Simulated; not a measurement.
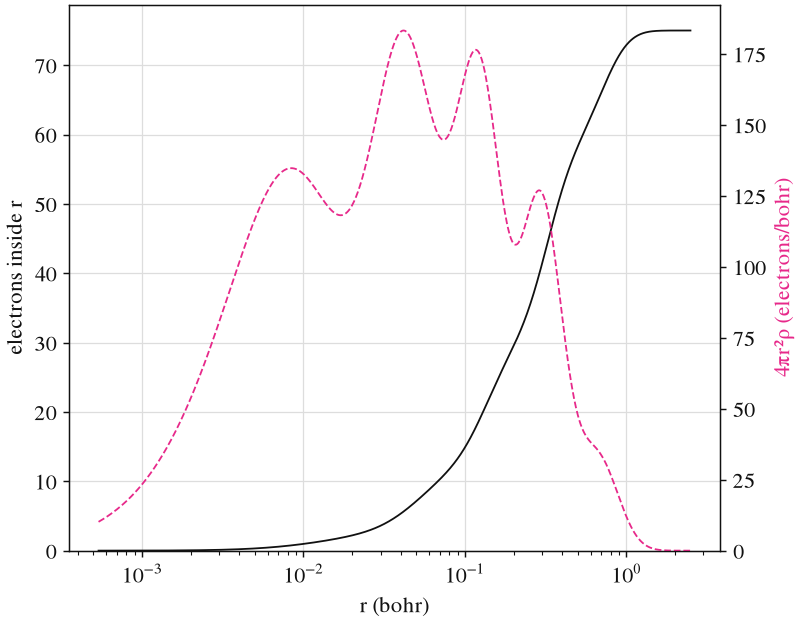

The Np¹⁸⁺ ion; electrons: [Xe] 4f14 5d7 (high spin). All numbers are computed, not measured: scalar-relativistic Kohn-Sham, PBE, spin-polarised, spherical densities, finite nucleus (the in-house radial solver).

The plot shows the number of electrons inside radius r (solid) and the radial density 4πr²ρ (dashed).

> Describe it and give its main numbers.

The count levels off at 75 electrons. Half of them lie within 0.270 bohr, 90 % within 0.743 bohr and 99 % within 1.17 bohr. The radial density has minima at 0.0169, 0.0737 and 0.205 bohr, where the count stands at 1.8, 10.8 and 30.1; these part the shells that the density resolves.

Time and hardware: the run behind this needed 0.29 s of wall time on one thread (processor not recorded).
